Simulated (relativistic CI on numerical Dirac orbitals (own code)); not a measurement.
```
atom Th  Z=90  charge=4  electrons=86
nucleus A=232  rms_radius_fm=5.7848
hamiltonian dirac-coulomb  breit=on  qed=on  c_scale=1
orbitals kli  potential=per-configuration
slater_scale 0.8
correlation none
mixing on
configurations
  [Xe] 4f14 5d10 6s2 6p6
  [Kr] 4d9 4f14 5s2 5p6 5d10 5f 6s2 6p6
end
absorption N4,5 T=300 lorentz=4.5 gauss=0.5
crystal_field D3h B20=2090 B40=-2010 B60=580 B66=2660
```

Multiplet model: relativistic Dirac–Coulomb–Breit theory, one configuration a step, Slater integrals scaled by 0.8, 300 K, Voigt broadening (Lorentzian 4.5 eV, Gaussian 0.5 eV full widths), computed with a radial Dirac CI code.

The N₄,₅ X-ray absorption spectrum that results, with the strongest transitions as sticks:

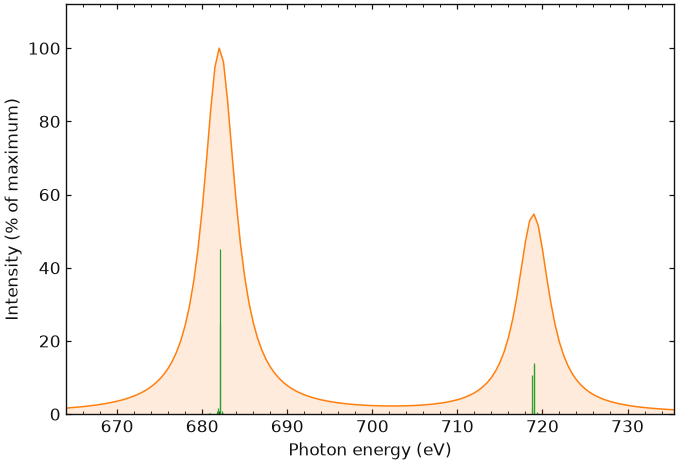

The main maxima lie at 682.0 eV (100) and 718.9 eV (55), heights in % of the largest; the centroid is at 695.0 eV. The lower edge holds 0.65 of the intensity (branching ratio, edges parted at 701 eV), and the core spin-orbit splitting of the orbitals is 37.9 eV. The ground state has S = 0.00.

Known limits: free-ion energies, so absolute edge positions are off by a few eV from solids.
